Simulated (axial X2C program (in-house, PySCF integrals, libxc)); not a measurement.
# Run report: HsH⁻, relativistic diatomic calculation

- system: HsH⁻. The reference is closed-shell HsH⁻; the roots are vertical excitation energies. The distance is the PBE0 minimum at charge −1.
- method: EOM-EE-CCSD, two-component X2C with atomic mean-field Coulomb and Gaunt terms, Hs dyall-acv3z, H dyall-av3z (cores contracted) (axial X2C program (in-house, PySCF integrals, libxc))

The input:
```
{"zs": [108, 1], "q": -1, "bas": ["dyall-acv3z", "dyall-av3z"], "r0": 1.66, "eom": "ee", "thr": -2.0, "nmax": 88}
```

The line is the task of a batch: nuclear charges, charge, bases, a first guess of the distance and further settings. This report covers the levels named above. The log is that of the reference distance 1.73 Å.

Launched within a batch (the task file carries these settings):
```bash
python <driver script> task.json out
```

The program's output:
```
two-component X2C + atomic mean field  HF
basis functions 256  fitting functions 1117  grid points 5065
iter        total energy     max residual
   1     -42763.301572387     2.22e+00
   2     -42763.350254650     1.73e-02
   3     -42763.352770512     2.88e-03
   4     -42763.353789477     1.63e-03
   5     -42763.354318320     1.41e-03
   6     -42763.354593895     8.90e-04
   7     -42763.354861617     6.37e-04
   8     -42763.354983450     4.38e-04
   9     -42763.355020908     2.81e-04
  10     -42763.355042016     1.68e-04
  11     -42763.355051482     7.19e-05
  12     -42763.355052310     2.71e-05
  13     -42763.355052412     1.19e-05
  14     -42763.355052436     4.18e-06
  15     -42763.355052439     2.03e-06
  16     -42763.355052439     1.19e-06
converged
one-electron -57656.06189329  Coulomb 15569.55330743  exact exchange -655.30320936  xc functional 0.00000000  nuclear repulsion 33.03534033  atomic mean-field constant -54.57859756
correlated 10  virtual 298  natural virtual 88  E(MP2) -0.272981466  MP2 remainder -0.040003564
iter   CCSD correlation   residual
   1     -0.234899103   1.70e-01
   2     -0.245710421   9.24e-02
   3     -0.251029333   5.63e-02
   4     -0.251956810   2.96e-02
   5     -0.252764916   1.80e-02
   6     -0.253083543   1.08e-02
   7     -0.253242407   6.93e-03
   8     -0.253232955   3.87e-03
   9     -0.253318439   2.47e-03
  10     -0.253309245   1.63e-03
  11     -0.253313158   1.19e-03
  12     -0.253319532   8.09e-04
  13     -0.253319004   5.40e-04
  14     -0.253319122   3.68e-04
  15     -0.253320482   2.64e-04
  16     -0.253322390   1.72e-04
  17     -0.253323240   1.10e-04
  18     -0.253324352   7.66e-05
  19     -0.253325121   5.25e-05
  20     -0.253325756   3.91e-05
  21     -0.253326140   2.71e-05
  22     -0.253326394   1.99e-05
  23     -0.253326535   1.55e-05
  24     -0.253326632   1.24e-05
  25     -0.253326681   9.06e-06
  26     -0.253326710   6.94e-06
  27     -0.253326732   5.26e-06
  28     -0.253326747   4.07e-06
(T) -0.013644223102745512  T1 0.0850  D1 0.1776  max T2 0.077
EOM-EE-CCSD roots
2*Omega      energy/Eh   energy/eV  one-particle weight
    0       0.03773660      1.0269      0.914
    0       0.04015354      1.0926      0.908
    0       0.04240908      1.1540      0.924
    0       0.05558092      1.5124      0.903
    0       0.06076054      1.6534      0.917
    2       0.00818026      0.2226      0.945
    2       0.03684536      1.0026      0.912
    2       0.04370320      1.1892      0.909
    2       0.04656256      1.2670      0.943
    4       0.01226018      0.3336      0.936
    4       0.03658514      0.9955      0.911
    4       0.04397049      1.1965      0.908
    6       0.03935873      1.0710      0.907
```

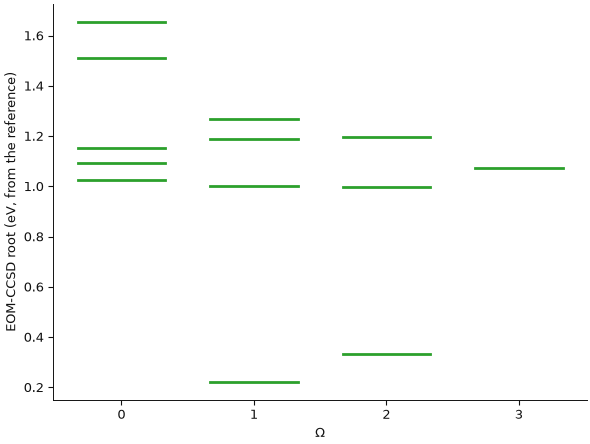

**Figure 1.** EOM-CCSD roots by Ω at 1.73 Å. The lowest has Ω = 1 and lies at 0.223 eV, with one-particle weight 0.95.

Summary:

| quantity | value |
| --- | --- |
| outcome | converged |
| HF energy of the reference HsH⁻ | −42763.35505 hartree |
| MP2 energy of the reference HsH⁻ | −42763.62803 hartree |
| CCSD energy of the reference HsH⁻ (with the MP2 share of the virtual spinors left out of the coupled-cluster step) | −42763.64838 hartree |
| CCSD(T) energy of the reference HsH⁻ | −42763.66203 hartree |
| T1 diagnostic (spinor form; for a closed shell √2 times the usual value) | 0.085 |
| hardware | 1 thread of Arm Neoverse V2, 24 GiB of memory available, shared host |
| wall time | 34 s |
| peak memory | 0.69 GiB |
